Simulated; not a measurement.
# Run report: Al, single-point calculation

The run: single-point calculation of Al (Im-3m, 1 atom in the cell). Method and program: DFT, LDA, plane waves, PAW, no spin polarisation.

Figures and captions count atoms from 1; the log counts them from 0 in places.

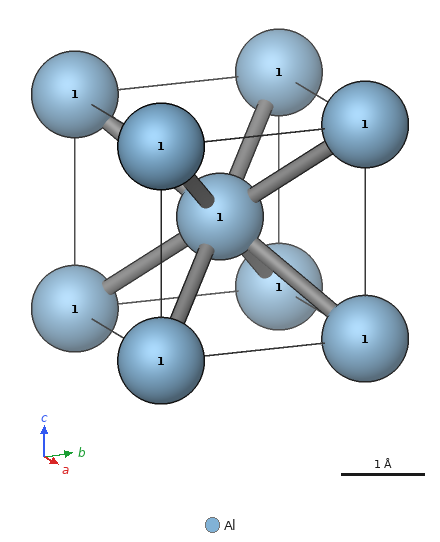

The input geometry (ball-and-stick view of the cell 2 times as large as that of the calculation, set on its symmetry axes, seen slightly off an axis; atoms are numbered from 1 in the order of the input). An atom can appear more than once, as a periodic image.

Input file
```yaml
crystal:
  lattice:
    - [-1.3447452316, 1.3447452316, 1.3447452316]
    - [1.3447452316, -1.3447452316, 1.3447452316]
    - [1.3447452316, 1.3447452316, -1.3447452316]
  atoms:
    - { symbol: Al, position: [0.0, 0.0, 0.0] }
kpoints:
  mp_grid: { grid: [28, 28, 28] }
scf:
  occupations: { method: fermi_dirac, width: 0.08 }
  mixing: { algorithm: anderson, beta: 0.3 }
hamiltonian:
  xc: lda
  pseudopotentials: { kind: paw }
output:
  forces: true
  stress: true
  eigenvalues: true
  populations: true
  write_density: true
  write_potential: true
  elf: true
  volumetric_format: npy
basis:
  ecutrho_ratio: 12
```

Run on 1 thread of Arm Neoverse V1, 24 GiB of memory available, shared host.

Launch command:
```bash
dft run input.yaml --threads 1 --pin off --max-ram 2048MiB --backend cpu --events-out ev --progress --plain --runs-dir out
```

The program's output
```
Engine: dft, aarch64-unknown-linux-gnu
Pseudopotentials: kind: paw
Pseudopotential: Al, paw, valence charge 3, recommended cutoff 420 eV (normal), Al.paw
Functional definition: SPW92
  exchange = slater_x
  correlation = pw_c
Crystal: 1 atoms, lattice volume = 9.727 Å³
Basis set: ecut = 420 eV, 201 PW (Γ)
Bands: 6, of which v1, the nominal top of the filled ones, is band 2 counted from 1 (1 counted from 0)
Symmetry: 48 space group operations
Space group: Im-3m (ITA 229), of the structure as read, at distance tolerance 2.1e-5 Å
k-points: 624 of 21952
Non-local potential: Al, projectors of the file, l = 0: 2, l = 1: 2, l = 2: 1
PAW form: soft (Blöchl's): semilocal exchange-correlation on the pseudo side does not see the compensation charge
PAW frozen core: Al, regenerated for the run's functional, and the local potential with it (the file was generated under x = pbe(κ = 0.804, μ = 0.2195149727645171), c = pbe(β = 0.06672455060314922))
PAW one-centre angular grid: Al, 110 points (default); XC on 64 Gauss nodes
Initial density: superposition of atomic densities (neutral atoms: chi_scale 0, normalization atom), corrected by the library's trained network
Initial wavefunctions: pseudopotential atomic-orbital guess
Functional: x = slater, c = lda
SCF iter   1: F=—  HF=-511.333063 eV  |F-HF|=—  |Δ(HF+E_count)|=         —  Δρ=5.14e-3  dr2=1.82e-3  ethr=1.77e-3  ⟨swp⟩=5.6  Hψ=34829  notcnv=0
preconditioner: auto → none  [metal: Δε(μ)=0.015 eV  Ē_g=18.490 eV  σ=0.080 eV  W_gap=0.05  n_scr=0 (ndim 8)  ℏωp=20.6 eV  f_vac=0.000  D(μ)=0.29/eV (n_scr^D=0)]
SCF iter   2: F=—  HF=-511.332702 eV  |F-HF|=—  |Δ(HF+E_count)|=   3.61e-4  Δρ=3.53e-3  dr2=8.54e-4  ethr=6.05e-5  ⟨swp⟩=1.1  Hψ=8819  notcnv=0  defer=5  κ⁻¹=1.0e0(r=1)
SCF iter   3: F=—  HF=-511.332410 eV  |F-HF|=—  |Δ(HF+E_count)|=   2.92e-4  Δρ=6.79e-5  dr2=1.08e-7  ethr=2.85e-5  ⟨swp⟩=1.0  Hψ=3589  notcnv=0  defer=5  κ⁻¹=8.6e-7(r=2)
SCF iter   4: F=—  HF=-511.332409 eV  |F-HF|=—  |Δ(HF+E_count)|=   6.43e-7  Δρ=4.32e-5  dr2=4.44e-8  ethr=3.33e-9  ⟨swp⟩=9.1  Hψ=24046  notcnv=0  κ⁻¹=7.7e-7(r=3)
SCF iter   5: F=-511.332409 eV  HF=-511.332409 eV  |F-HF|=1.67e-9  |Δ(HF+E_count)|=   8.64e-8  Δρ=8.18e-6  dr2=4.57e-9  ethr=1.48e-9  ⟨swp⟩=7.0  Hψ=20747  notcnv=0
SCF 1 converged in 5 iterations: F = -511.332409 eV  dr2 = 4.57e-9
  greatest PAW one-centre occupation: 0.522 electrons in one spin orbital (limit 2), on the Al atom at site 0 (counted from 0), in its partial waves of l = 0
```

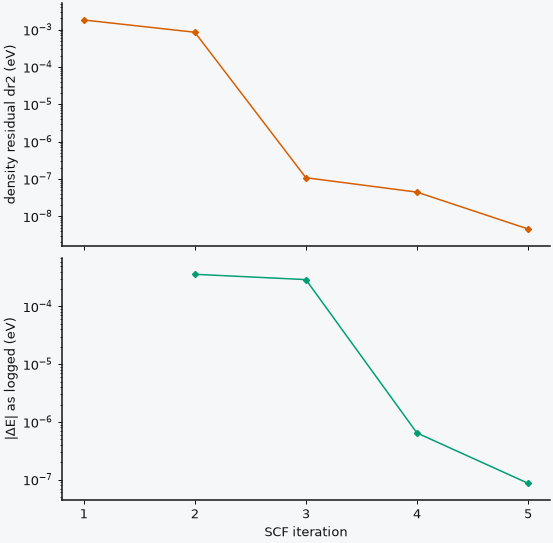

Convergence of the self-consistent field: density residual dr2 and size of the energy change against the SCF iteration. The residual falls at every step.

```
SCF converged after 5 iterations
Stability not checked: this state was not tested for a lower state beside it, because the mixer in use, unlike msr1, does not test its closes by its own steps (another_mixer; see scf.mixing.algorithm and scf.lower_state_search)
Free energy (F): -511.332409 eV
Harris-Foulkes:  -511.332409 eV  (|F-HF|=1.67e-9)
Internal energy: -511.326480 eV  (E = F + TS)
E sigma→0 (E₀):  -511.329445 eV
Entropy (-TS):   -0.005929 eV (-5.929 meV/atom)
Fermi energy:    14.468521 eV
--- Per-component energies (eV) ---
  E_band       = 25.264042
  E_kinetic    = 33.145065
  E_local      = 17.586890  (includes V_loc(G=0)·N_el)
  E_nonlocal   = 13.393856
  E_hartree    = 0.352438
  E_xc         = -43.405174
  E_vxc        = -34.287618  (∫ρ·V_xc dr)
  E_paw        = -444.774529  (= ΣΔE_a)
  E_vpaw       = -5.279022  (= ΣTr[D̂ρ^β])
  E_aug_tail   = -0.000000  (compensation charges beyond the density's cutoff)
  E_ewald      = -87.680743
  E_core_change = 0.055717  (= ΣΔE_core)
  E_smearing   = -0.005929  (= −TS)
  E_closure    = 0.000000  (closes the sum)
  Σ components = -511.332409   (vs F -511.332409, Δ=0.00e0)
--- Forces (eV/Å), atoms counted from 1 ---
  atom   1  Al     0.00000000    -0.00000000     0.00000000
  max |Σ_I F_I| component: 1.84e-30 eV/Å
--- Stress (GPa, compression-positive) ---
      111.433938       0.000000       0.000000
        0.000000     111.433938       0.000000
        0.000000       0.000000     111.433938
  P = ⅓ Tr σ = 111.4339 GPa (1114.339 kbar)
--- Band table (eV; the first three rows and the last of 624) ---
  k-point 0: bands = ["-0.7258", "31.0652", "31.0652", "31.0652", "35.2248", "35.2248"]
  k-point 1: bands = ["-0.6740", "30.6770", "30.8337", "30.9845", "34.5851", "34.8932"]
  k-point 2: bands = ["-0.5187", "29.4939", "30.2393", "30.7618", "33.8712", "34.1766"]
  k-point 623: bands = ["16.3457", "16.3457", "17.7349", "17.7349", "17.7349", "28.2237"]
--- Löwdin populations: 1 site ---
  site symbol       q [e]
     0     Al      2.9293
  spilling = 0.023557 (of n_electrons = 3.000000)
```

File populations.tsv
```
# site	symbol	l	j	q
# orbitals = lowdin
# n_electrons = 3.000000
# spilling = 0.023557
0	Al	0_3S	-	0.699515
0	Al	1_3P	-	2.229815
```

File rho_z.tsv
```
# z_ang	rho[e/angstrom^3]
# format = dft-planar-average/11
# lattice	-1.344745232	1.344745232	1.344745232
# lattice	1.344745232	-1.344745232	1.344745232
# lattice	1.344745232	1.344745232	-1.344745232
# sites	1
# site	13	0.000000000	0.000000000	0.000000000
0.000000	2.732543e-1
0.086265	2.740360e-1
0.172531	2.763759e-1
0.258796	2.802585e-1
0.345062	2.856686e-1
0.431327	2.925342e-1
0.517593	3.006334e-1
0.603858	3.095061e-1
0.690124	3.184781e-1
0.776389	3.268733e-1
0.862654	3.341061e-1
0.948920	3.397194e-1
1.035185	3.434848e-1
1.121451	3.453560e-1
1.207716	3.453560e-1
1.293982	3.434848e-1
1.380247	3.397194e-1
1.466513	3.341061e-1
1.552778	3.268733e-1
1.639043	3.184781e-1
1.725309	3.095061e-1
1.811574	3.006334e-1
1.897840	2.925342e-1
1.984105	2.856686e-1
2.070371	2.802585e-1
2.156636	2.763759e-1
2.242902	2.740360e-1
```

File v_z.tsv
```
# z_ang	v_es[eV]	v_tot[eV]
# format = dft-planar-average/11
# xc	lda
# density_cutoff_ev	5040
# datasets	Al=:simpson_from_first_knot:soft:shift=-2310594
# lattice	-1.344745232	1.344745232	1.344745232
# lattice	1.344745232	-1.344745232	1.344745232
# lattice	1.344745232	1.344745232	-1.344745232
# sites	1
# site	13	0.000000000	0.000000000	0.000000000
0.000000	3.568377e0	-9.409480e0
0.086265	3.573952e0	-9.377566e0
0.172531	3.594057e0	-9.278101e0
0.258796	3.640030e0	-9.100288e0
0.345062	3.734225e0	-8.826822e0
0.431327	3.910507e0	-8.436485e0
0.517593	4.209622e0	-7.909108e0
0.603858	4.666821e0	-7.234961e0
0.690124	5.295852e0	-6.424986e0
0.776389	6.071778e0	-5.520155e0
0.862654	6.924511e0	-4.591193e0
0.948920	7.747877e0	-3.730802e0
1.035185	8.409982e0	-3.053708e0
1.121451	8.781759e0	-2.677100e0
1.207716	8.781759e0	-2.677100e0
1.293982	8.409982e0	-3.053708e0
1.380247	7.747877e0	-3.730802e0
1.466513	6.924511e0	-4.591193e0
1.552778	6.071778e0	-5.520155e0
1.639043	5.295852e0	-6.424986e0
1.725309	4.666821e0	-7.234961e0
1.811574	4.209622e0	-7.909108e0
1.897840	3.910507e0	-8.436485e0
1.984105	3.734225e0	-8.826822e0
2.070371	3.640030e0	-9.100288e0
2.156636	3.594057e0	-9.278101e0
2.242902	3.573952e0	-9.377566e0
```

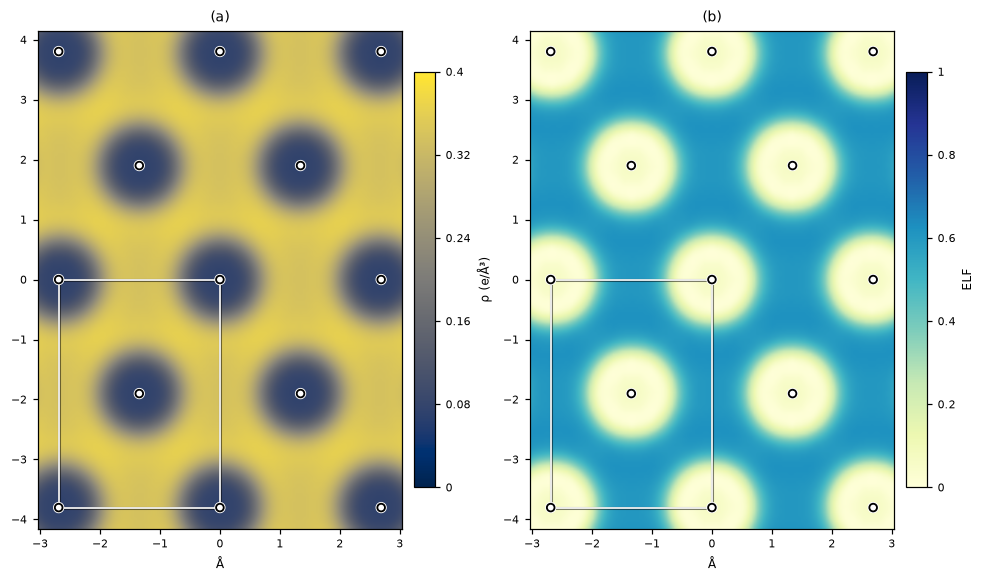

(a) valence electron density; (b) ELF on the (110) plane of the conventional cell. Circles mark the nuclei in the plane (Al). The section cuts through Al sites. Al–Al (2.33 Å): ρ is about 0.36 e/Å³ halfway, a local maximum along the line; the ELF is about 0.60 at the midpoint (nearly free electrons, as in a simple metal). Away from the nuclei the density in this plane falls to 0.32 e/Å³ at its lowest. The ELF has a maximum of about 0.60 in the space between the atoms. The fields are those of the smooth PAW valence density.

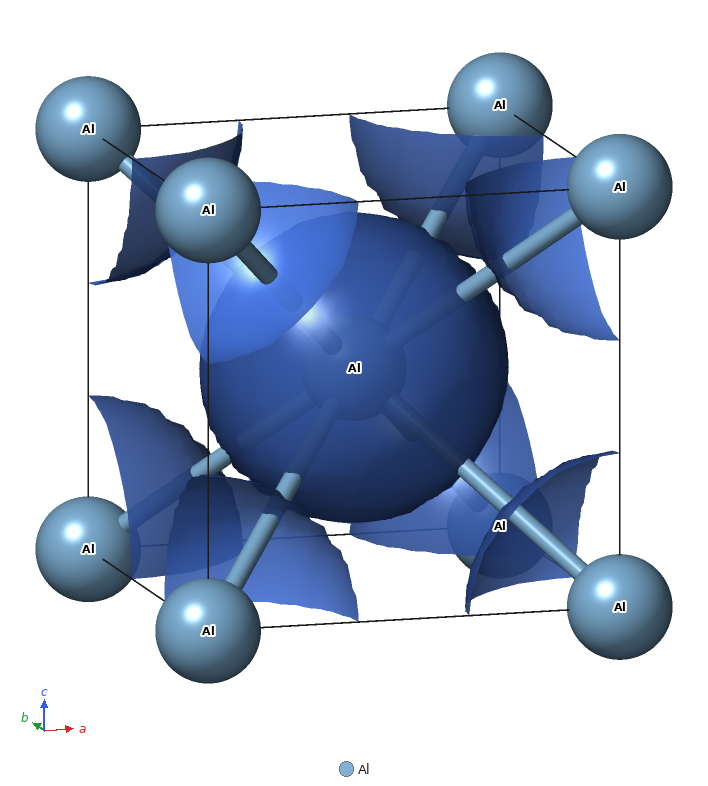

Isosurface of the ELF at 0.55 (blue), seen slightly off an axis. Only the valence region is drawn (cores and ρ < 0.01 e/Å³ removed). Sticks mark near contacts. The outline is the cell set on symmetry axes. Along the contacts the grid gives the following. Al–Al (2.33 Å): the ELF is about 0.60 at the midpoint (metallic bonding.

Summary

```tsv
quantity	value
outcome	converged
space group (tolerance 0.01 Å)	Im-3m (229)
electrons treated	3
free energy	−511.3324 eV
Fermi energy	14.469 eV
pressure	111.43 GPa
largest force (length of the vector)	under 0.001 eV/Å
wall time	5.3 s
peak memory	0.31 GiB
```

Notes

Settings chosen away from the usual ones: kpoints.mp_grid.grid = [28, 28, 28], scf.mixing.algorithm = "anderson", scf.mixing.beta = 0.3, basis.ecutrho_ratio = 12. The cell is under a pressure of 111 GPa at this level, so it is not at its equilibrium volume.
